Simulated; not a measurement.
# Geometry relaxation of BNH₄BrF

The run: geometry relaxation of BNH₄BrF. Method and program: RKS PBE0-D4/def2-SVP.

The input holds or restrains some coordinates. It belongs to a series of runs on one base structure; here: pulled along the bonds that form and break, towards end B. Figures and captions count atoms from 1; the log counts them from 0 in places.

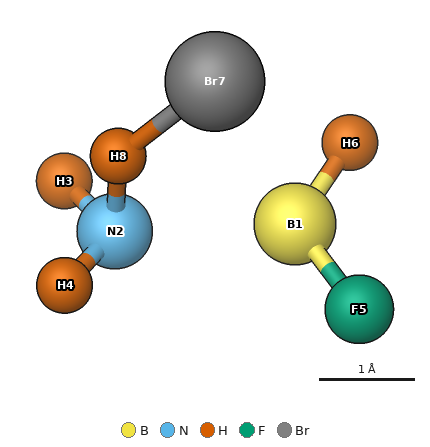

Figure 1. The structure as given in the input (ball-and-stick view, seen at a tilt; atoms are numbered from 1 in the order of the input). Bond lengths as drawn: Br–H 1.52 Å, B–F 1.32 Å, B–H 1.19 Å and H–N 1.06 to 1.15 Å.

## The input
```yaml
crystal:
  periodic: [false, false, false]
  atoms:
    - { symbol: B, position_ang: [0.0, 0.0, 0.0] }
    - { symbol: "N", position_ang: [0.0, 0.0, 1.9] }
    - { symbol: H, position_ang: [-0.877, -0.2713, 2.43] }
    - { symbol: H, position_ang: [0.877, 0.2713, 2.43] }
    - { symbol: F, position_ang: [1.1431, 0.0, -0.66] }
    - { symbol: H, position_ang: [-1.0305, 0.0, -0.595] }
    - { symbol: Br, position_ang: [-0.2927, 2.2013, 0.7379] }
    - { symbol: H, position_ang: [-0.1505, 1.1322, 1.8085] }
basis:
  gaussian: { orbitals: def2-SVP }
hamiltonian:
  xc: pbe0
  dispersion: d4
relax:
  f_tol: 0.15
  max_steps: 25
  restrain:
    - { distance: [0, 6], at: 2.04, k: 30.0 }
    - { distance: [7, 1], at: 1.06, k: 30.0 }
    - { distance: [0, 1], at: 2.75, k: 30.0 }
    - { distance: [7, 6], at: 2.75, k: 30.0 }
```

Command:
```bash
dft run input.yaml --threads 2 --pin off --max-ram 3072MiB --backend cpu --events-out ev --progress --plain --runs-dir out
```

## Log
```
The last accepted step is kept in [file] (removed where the run ends without a failure and the disk answers)
Engine: dft, aarch64-unknown-linux-gnu
Functional definition: PBE0
  parameter a = 0.25
  parameter kappa = 0.804
  parameter beta = 0.06672455060314922
  exchange = (1 - a)*pbe_x(kappa = kappa, mu = beta*pi^2/3) + a*exact_x
  correlation = pbe_c(beta = beta)
1020 factors; integrals over basis functions are off by at most 4.2e-4 eV
mean field evaluation 1: about -74965.0499 eV, gradient 4.5e1 eV
mean field evaluation 2: about -74960.6753 eV, gradient 6.3e1 eV
mean field evaluation 4: about -74968.9080 eV, gradient 2.4e0 eV
mean field evaluation 8: about -74968.9532 eV, gradient 2.6e-1 eV
mean field evaluation 16: about -74968.9533 eV, gradient 7.7e-5 eV
mean field -74968.95331272 eV, -2755.0582184607 hartree, gradient 7.7e-5 eV, S^2 0.000000; 0 other end points of the search recorded, 0 dependent functions left out
the calculation of the forces begins
reference -74968.95333615 eV, -2755.0582193219 hartree; 30, 30 occupied and 64, 64 virtual orbitals, 1020 factors
relax step   1: F+E_penalty+E_count = -74969.07216667 eV  Δ(F+E_penalty+E_count) = +0.000e0 eV  max|allowed force component| = 4.898e0 eV/Å  E_restraint = 35.00441571 eV  max|allowed force component, restraints' pulls added| = 3.262e1 eV/Å  Δτ_max = 0.0000 Å  (26 SCF iters, accepted)
  distance B 0 - Br 6 = 2.3401 Å
  distance H 7 - N 1 = 1.1458 Å
  distance B 0 - N 1 = 1.9000 Å
  distance H 7 - Br 6 = 1.5197 Å
these checks for a lower state are left out or cut short: starts, cluster_reference, orbital_swaps, neighbouring_geometries, increment
1020 factors; integrals over basis functions are off by at most 4.1e-4 eV
mean field -74969.72941051 eV, -2755.0867395284 hartree, gradient 9.0e-6 eV, S^2 0.000000; 0 other end points of the search recorded, 0 dependent functions left out
[... from here on the field's lines of each further geometry are left out, up to the last ...]
relax step   2: F+E_penalty+E_count = -74969.84632961 eV  Δ(F+E_penalty+E_count) = -7.742e-1 eV  max|allowed force component| = 3.136e0 eV/Å  E_restraint = 18.84958752 eV  max|allowed force component, restraints' pulls added| = 2.297e1 eV/Å  Δτ_max = 0.1948 Å  (34 SCF iters, accepted)
relax step   3: F+E_penalty+E_count = -74969.88225461 eV  Δ(F+E_penalty+E_count) = -3.593e-2 eV  max|allowed force component| = 3.553e0 eV/Å  E_restraint = 7.11042192 eV  max|allowed force component, restraints' pulls added| = 1.414e1 eV/Å  Δτ_max = 0.1949 Å  (29 SCF iters, accepted)
relax step   4: F+E_penalty+E_count = -74970.22359070 eV  Δ(F+E_penalty+E_count) = -3.413e-1 eV  max|allowed force component| = 2.921e0 eV/Å  E_restraint = 1.38310146 eV  max|allowed force component, restraints' pulls added| = 6.532e0 eV/Å  Δτ_max = 0.1949 Å  (29 SCF iters, accepted)
relax step   5: F+E_penalty+E_count = -74971.04302955 eV  Δ(F+E_penalty+E_count) = -8.194e-1 eV  max|allowed force component| = 2.593e0 eV/Å  E_restraint = 0.03477367 eV  max|allowed force component, restraints' pulls added| = 2.038e0 eV/Å  Δτ_max = 0.1942 Å  (29 SCF iters, accepted)
relax step   6: F+E_penalty+E_count = -74971.31924923 eV  Δ(F+E_penalty+E_count) = -2.762e-1 eV  max|allowed force component| = 2.203e0 eV/Å  E_restraint = 0.03259846 eV  max|allowed force component, restraints' pulls added| = 1.659e0 eV/Å  Δτ_max = 0.2000 Å  (27 SCF iters, accepted)
relax step   7: F+E_penalty+E_count = -74971.47385273 eV  Δ(F+E_penalty+E_count) = -1.546e-1 eV  max|allowed force component| = 1.458e0 eV/Å  E_restraint = 0.05697914 eV  max|allowed force component, restraints' pulls added| = 1.135e0 eV/Å  Δτ_max = 0.1408 Å  (29 SCF iters, accepted)
relax step   8: F+E_penalty+E_count = -74971.49751097 eV  Δ(F+E_penalty+E_count) = -2.366e-2 eV  max|allowed force component| = 9.247e-1 eV/Å  E_restraint = 0.03002653 eV  max|allowed force component, restraints' pulls added| = 4.612e-1 eV/Å  Δτ_max = 0.1196 Å  (29 SCF iters, accepted)
relax step   9: F+E_penalty+E_count = -74971.50141862 eV  Δ(F+E_penalty+E_count) = -3.908e-3 eV  max|allowed force component| = 9.972e-1 eV/Å  E_restraint = 0.02965954 eV  max|allowed force component, restraints' pulls added| = 1.788e-1 eV/Å  Δτ_max = 0.0940 Å  (29 SCF iters, accepted)
relax step  10: F+E_penalty+E_count = -74971.50540988 eV  Δ(F+E_penalty+E_count) = -3.991e-3 eV  max|allowed force component| = 9.150e-1 eV/Å  E_restraint = 0.03113655 eV  max|allowed force component, restraints' pulls added| = 2.228e-1 eV/Å  Δτ_max = 0.0974 Å  (29 SCF iters, accepted)
the calculation of the forces begins
reference -74971.39898791 eV, -2755.1480953664 hartree; 30, 30 occupied and 64, 64 virtual orbitals, 1020 factors
relax step  11: F+E_penalty+E_count = -74971.50596612 eV  Δ(F+E_penalty+E_count) = -5.562e-4 eV  max|allowed force component| = 9.207e-1 eV/Å  E_restraint = 0.03078862 eV  max|allowed force component, restraints' pulls added| = 1.918e-2 eV/Å  Δτ_max = 0.0149 Å  (30 SCF iters, accepted)
  distance B 0 - Br 6 = 2.0060 Å
  distance H 7 - N 1 = 1.0363 Å
  distance B 0 - N 1 = 2.7324 Å
  distance H 7 - Br 6 = 2.7550 Å
1020 factors; integrals over basis functions are off by at most 6.0e-4 eV
mean field evaluation 96: about -74971.3989 eV, gradient 2.1e-1 eV
```

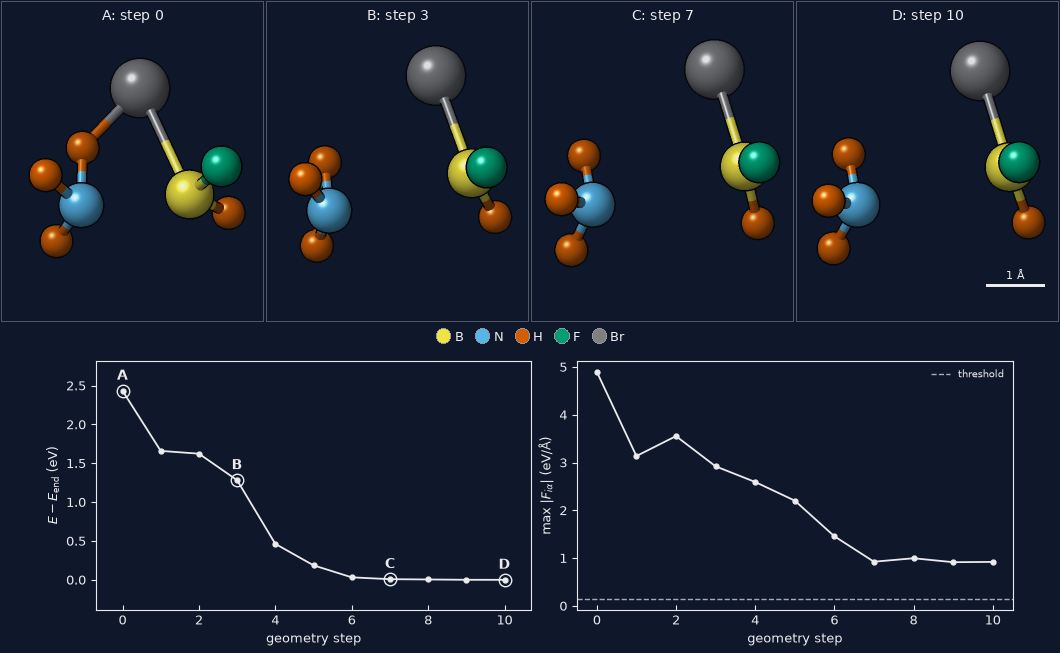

Figure 2. Frames of the restrained relaxation (ball-and-stick view, seen at a tilt) above the curves, on which the letters mark them (the first geometry is step 0 here and step 1 in the log).

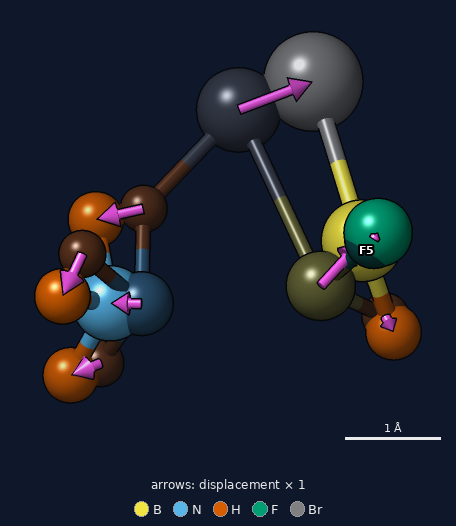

Figure 3. Start (faint) and end (solid) with the displacements as pink arrows, at true length (ball-and-stick view, seen at a tilt). The two geometries are laid on each other by the best rigid fit. Over 10 geometry steps the energy falls by 2.434 eV. Largest force component: 4.9 eV/Å at the start, 0.92 eV/Å at the end. Br7 moves most after the best rigid fit: 0.84 Å. Largest moves by element: Br 0.84 Å, B 0.68 Å, H 0.52 Å, N 0.33 Å, F 0.09 Å. Among the contacts that change: Br7–H8 1.520 → 2.755 Å, B1–Br7 2.340 → 2.006 Å, N2–H8 1.146 → 1.036 Å, N2–H3 1.060 → 1.018 Å. Bonds break: Br7–H8 (1.52 → 2.76 Å). Among the angles that change: H6–B1–Br7 92.8° → 118.9°, H4–N2–H8 84.0° → 107.6°, H3–N2–H4 120.0° → 108.0°. (Atoms are counted from 1 in the order of the input.)

```
mean field -74971.39896334 eV, -2755.1480944632 hartree, gradient 7.9e-6 eV, S^2 0.000000; 1 other end points of the search recorded, 0 dependent functions left out
the calculation of the forces begins
reference -74971.39898791 eV, -2755.1480953664 hartree; 30, 30 occupied and 64, 64 virtual orbitals, 1020 factors
Total energy: -74971.50599070 eV, -2755.1520276462 hartree
Atom 0 at    -0.058026     0.495598    -0.467843 Å, force    -0.126771     0.894586     0.733435 eV/Å
Atom 1 at    -0.026426     0.042896     2.226634 Å, force    -0.103086     0.785958    -0.471632 eV/Å
Atom 2 at    -0.767001    -0.427844     2.741774 Å, force    -0.007144     0.000030     0.006214 eV/Å
Atom 3 at     0.860258    -0.187860     2.669706 Å, force     0.008569    -0.005487     0.007113 eV/Å
Atom 4 at     1.155308     0.078191    -0.718129 Å, force     0.000859     0.001301    -0.003603 eV/Å
Atom 5 at    -1.031829    -0.176740    -0.669787 Å, force     0.014225     0.010917     0.002397 eV/Å
Atom 6 at    -0.293549     2.444672    -0.056071 Å, force     0.111604    -0.920691    -0.339890 eV/Å
Atom 7 at    -0.169336     1.064586     2.325116 Å, force     0.101743    -0.766613     0.065966 eV/Å
Dipole moment:    -0.077617    -0.236343     0.529330 e Å
```

## Trajectory as extended XYZ (Å, eV, eV/Å), 11 frames, from step=1 to step=11
```
8
Properties=species:S:1:pos:R:3:forces:R:3 step=1 energy=-74969.07217
B     0.0000    0.0000    0.0000    0.3119   2.6819   2.1841
N     0.0000    0.0000    1.9000    0.2369  -1.2617  -0.0638
H    -0.8770   -0.2713    2.4300    1.8682  -0.2838  -0.4584
H     0.8770    0.2713    2.4300   -1.0180  -1.8859  -0.3569
F     1.1431    0.0000   -0.6600    0.0199  -0.8817   0.7833
H    -1.0305    0.0000   -0.5950   -0.4502  -1.0880   0.3398
Br   -0.2927    2.2013    0.7379   -0.4843   4.8979  -3.7833
H    -0.1505    1.1322    1.8085   -0.4844  -2.1787   1.3551
8
Properties=species:S:1:pos:R:3:forces:R:3 step=2 energy=-74969.84633
B    -0.0097    0.0897   -0.0868    0.6634   3.1361   2.2014
N     0.0061   -0.0305    2.0151    0.1133   1.4818  -2.8213
H    -0.8755   -0.2797    2.4452    0.5112  -0.8552   1.0425
H     0.8817    0.2576    2.4453    0.4276  -1.9095   1.1470
F     1.1541   -0.0075   -0.6654    0.2067  -0.7894   0.4495
H    -1.0416   -0.0089   -0.6027   -1.0569  -1.1947  -0.0984
Br   -0.3034    2.2922    0.5659    0.0710   0.7455  -1.4889
H    -0.1423    1.0205    1.9347   -0.9362  -0.6147  -0.4319
8
Properties=species:S:1:pos:R:3:forces:R:3 step=3 energy=-74969.88226
B    -0.0170    0.2238   -0.2033    0.5043   3.2719   1.8851
N     0.0116   -0.0459    2.1231    0.4011   0.2247  -3.5532
H    -0.8783   -0.2955    2.4714   -0.3698  -1.5341   1.8484
H     0.8988    0.2337    2.4735    1.4614  -2.0386   1.9365
F     1.1649   -0.0179   -0.6679    0.3295  -0.5985   0.1338
H    -1.0601   -0.0261   -0.6101   -1.1521  -1.2764  -0.2895
Br   -0.3050    2.3426    0.3777    0.3281  -0.7700  -0.8077
H    -0.1455    0.9190    2.0870   -1.5026   2.7210  -1.1534
8
Properties=species:S:1:pos:R:3:forces:R:3 step=4 energy=-74970.22359
B    -0.0219    0.3743   -0.3241   -0.0110   2.0423   1.1351
N     0.0201   -0.0812    2.2024    0.0022   2.4944  -2.9209
H    -0.8878   -0.3471    2.5177    0.1855  -1.6293   1.6820
H     0.9378    0.1800    2.5208    0.7293  -2.1976   1.6439
F     1.1719   -0.0279   -0.6646   -0.2054  -0.0572   0.1068
H    -1.0816   -0.0562   -0.6130   -0.1977  -0.7845  -0.1085
Br   -0.2965    2.3826    0.1872    0.4484  -1.0764  -0.5313
H    -0.1727    0.9089    2.2252   -0.9514   1.2083  -1.0071
8
Properties=species:S:1:pos:R:3:forces:R:3 step=5 energy=-74971.04303
B    -0.0480    0.4788   -0.4559    0.1908   0.8437   1.2408
N     0.0112   -0.0067    2.2220   -1.7749   2.5932  -0.8683
H    -0.8513   -0.4715    2.5894    2.0273  -0.3696   0.3587
H     0.9634    0.0419    2.5765   -0.2873  -1.5436   0.7629
F     1.1560   -0.0068   -0.6676   -0.4378   0.2104  -0.1415
H    -1.0756   -0.1131   -0.6186    0.0736  -0.2017  -0.2145
Br   -0.2460    2.4159    0.0200    0.2191  -0.7772  -0.5242
H    -0.2402    0.9952    2.3856   -0.0108  -0.7552  -0.6140
8
Properties=species:S:1:pos:R:3:forces:R:3 step=6 energy=-74971.31925
B    -0.0598    0.5181   -0.4222    0.0349   0.7867   0.5725
N     0.0303   -0.0622    2.2343   -1.0227   2.2027  -1.1634
H    -0.8014   -0.4886    2.6647    1.0685  -0.2174   0.3760
H     0.9184   -0.0132    2.7258   -0.2707  -0.8560   0.5536
F     1.1309    0.0348   -0.6705   -0.1438   0.1416  -0.0350
H    -1.0759   -0.0952   -0.5838    0.0111  -0.1093  -0.0195
Br   -0.2462    2.4872   -0.0875    0.1839  -0.9791  -0.1954
H    -0.2271    0.9525    2.1906    0.1387  -0.9692  -0.0889
8
Properties=species:S:1:pos:R:3:forces:R:3 step=7 energy=-74971.47385
B    -0.0558    0.5137   -0.4465    0.1074   0.7677   0.2244
N     0.0086   -0.0101    2.2475    0.5778   1.4579  -0.6516
H    -0.7574   -0.4888    2.6886   -0.3148  -0.3662   0.3513
H     0.8624   -0.1071    2.8129   -0.4707  -0.1128  -0.2245
F     1.1332    0.0835   -0.8026   -0.2765   0.0117   0.1841
H    -1.0597   -0.1378   -0.5807    0.1275   0.0030   0.0987
Br   -0.2341    2.4771   -0.1188    0.0703  -0.9173  -0.1108
H    -0.2276    1.0031    2.2511    0.1791  -0.8440   0.1285
8
Properties=species:S:1:pos:R:3:forces:R:3 step=8 energy=-74971.49751
B    -0.0389    0.4987   -0.4720   -0.5588   0.9247   0.9084
N    -0.0263    0.0479    2.2225   -0.1173   0.7528  -0.4527
H    -0.7649   -0.4662    2.6975   -0.0036  -0.0097   0.0065
H     0.8501   -0.1471    2.7009    0.0155   0.0035   0.0280
F     1.1416    0.0763   -0.8103    0.3773  -0.0949  -0.0923
H    -1.0232   -0.1855   -0.5656    0.0341   0.0826  -0.0759
Br   -0.2439    2.4503   -0.0496    0.1057  -0.9167  -0.3757
H    -0.2250    1.0590    2.3280    0.1470  -0.7423   0.0536
8
Properties=species:S:1:pos:R:3:forces:R:3 step=9 energy=-74971.50142
B    -0.0612    0.4915   -0.4661    0.0917   0.9972   0.6794
N    -0.0012    0.0480    2.2309   -0.1948   0.7754  -0.4886
H    -0.7462   -0.4748    2.6852   -0.0167  -0.0056   0.0348
H     0.8626   -0.1320    2.7377    0.0250  -0.0120  -0.0118
F     1.1360    0.0539   -0.7601   -0.0377   0.0172   0.0309
H    -1.0482   -0.1553   -0.6511   -0.1160  -0.0930   0.0218
Br   -0.2552    2.4451   -0.0523    0.0936  -0.9234  -0.3299
H    -0.2171    1.0570    2.3271    0.1547  -0.7558   0.0633
8
Properties=species:S:1:pos:R:3:forces:R:3 step=10 energy=-74971.50541
B    -0.0547    0.4947   -0.4653   -0.3374   0.8492   0.6975
N    -0.0305    0.0449    2.2290   -0.0816   0.7692  -0.4974
H    -0.7623   -0.4315    2.7507   -0.0091  -0.0053   0.0135
H     0.8649   -0.1848    2.6559   -0.0232   0.0161   0.0094
F     1.1562    0.0741   -0.7125    0.0774  -0.0227  -0.0041
H    -1.0357   -0.1740   -0.6789    0.1331   0.0764   0.0388
Br   -0.2905    2.4442   -0.0550    0.1220  -0.9150  -0.3329
H    -0.1779    1.0658    2.3276    0.1189  -0.7679   0.0753
8
Properties=species:S:1:pos:R:3:forces:R:3 step=11 energy=-74971.50597
B    -0.0580    0.4956   -0.4678   -0.1268   0.8946   0.7334
N    -0.0264    0.0429    2.2266   -0.1031   0.7860  -0.4716
H    -0.7670   -0.4278    2.7418   -0.0071   0.0000   0.0062
H     0.8603   -0.1879    2.6697    0.0086  -0.0055   0.0071
F     1.1553    0.0782   -0.7181    0.0009   0.0013  -0.0036
H    -1.0318   -0.1767   -0.6698    0.0142   0.0109   0.0024
Br   -0.2935    2.4447   -0.0561    0.1116  -0.9207  -0.3399
H    -0.1693    1.0646    2.3251    0.1017  -0.7666   0.0660
```

## Summary

| quantity | value |
| --- | --- |
| outcome | converged under the restraints of the input |
| total energy | −74971.5060 eV |
| mean-field energy | −74971.3990 eV |
| largest force (length of the vector) at the end, held atoms and coordinates included | 1.164 eV/Å |
| hardware | 2 threads of Arm Neoverse V1, 24 GiB of memory available, shared host |
| wall time | 29 s (CPU time 55 s) |
| peak memory | 0.2 GiB |
